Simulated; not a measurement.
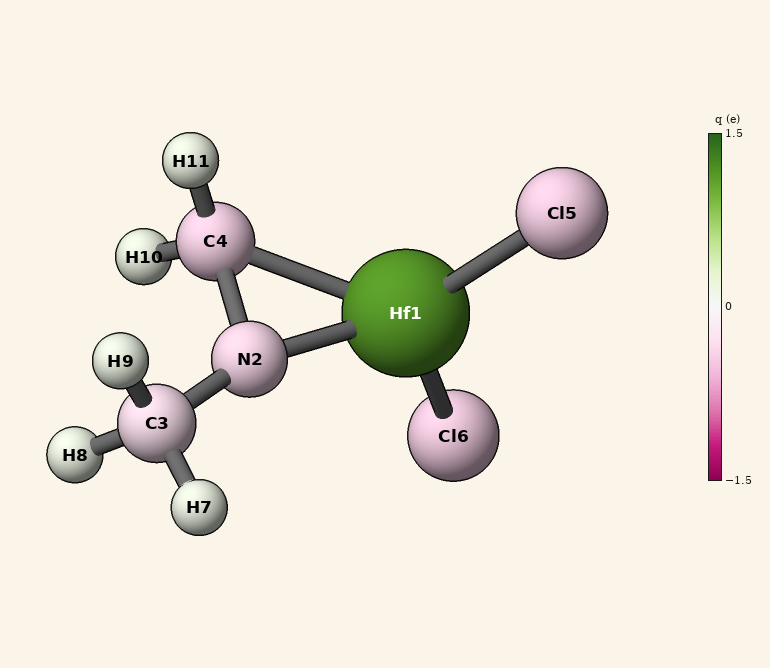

Atoms are coloured by their Mulliken charges. The species is neutral and a spin singlet. The computed structure is the end point of a PBE0-D4/def2-TZVP optimisation. Level of theory: RKS PBE0-D4/def2-TZVP, core potentials on Hf.

Give the Mulliken charges atom by atom.

```tsv
atom	value (e)
Hf1	1.11
N2	−0.33
C3	−0.27
C4	−0.37
Cl5	−0.40
Cl6	−0.40
H7	0.13
H8	0.13
H9	0.13
H10	0.14
H11	0.14
```

Mulliken values depend strongly on the basis set and can even reverse the polarity of a bond.

Time and hardware: a run of the PBE0-D4/def2-TZVP vibrational analysis behind this took 2 min of wall time on one NVIDIA H100 GPU, with 4 threads of AMD EPYC 7R13. Shared host and GPU; development build.
